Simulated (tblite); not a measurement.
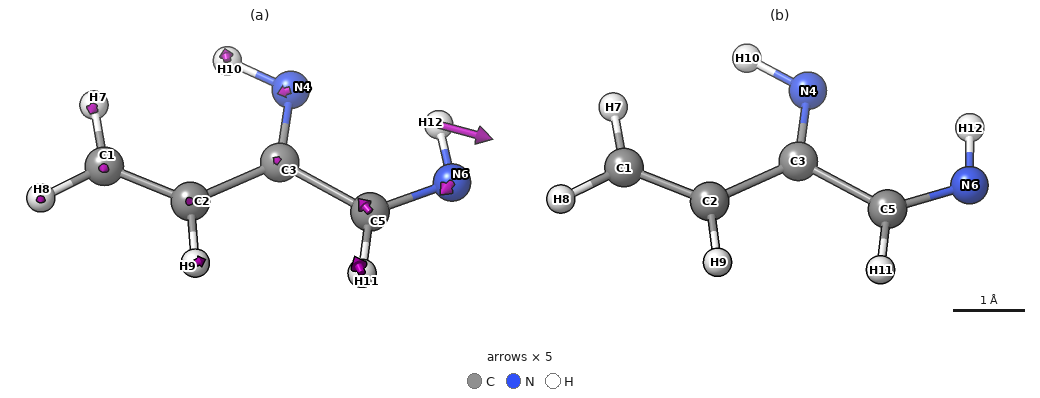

The structure of C4H6N2 before (left) and after (right) a relaxation, at one scale. The purple arrows give the displacements, 5 times their true length.

The picture is a ball-and-stick view, seen from a free direction.

Level of theory: GFN2-xTB geometry optimisation, gas phase in tblite. 

### What changed between the two?

After 31 geometry steps the energy has fallen by 16.2 kJ/mol. The atom that moves furthest after the best rigid fit is H12 (0.16 Å). Largest moves by element: H 0.16 Å, N 0.06 Å, C 0.06 Å. Near-neighbour distances that change, for instance: C5–N6 1.292 → 1.254 Å, C3–C5 1.518 → 1.488 Å, C3–N4 1.293 → 1.269 Å, C5–H11 1.107 → 1.087 Å. Bond angles that change, for instance: C5–N6–H12 105.8° → 112.7°, C3–C5–N6 121.1° → 125.5°, N6–C5–H11 122.0° → 117.7°. The run took 0.2 s on 1 thread of Arm Neoverse N1, on a shared host.
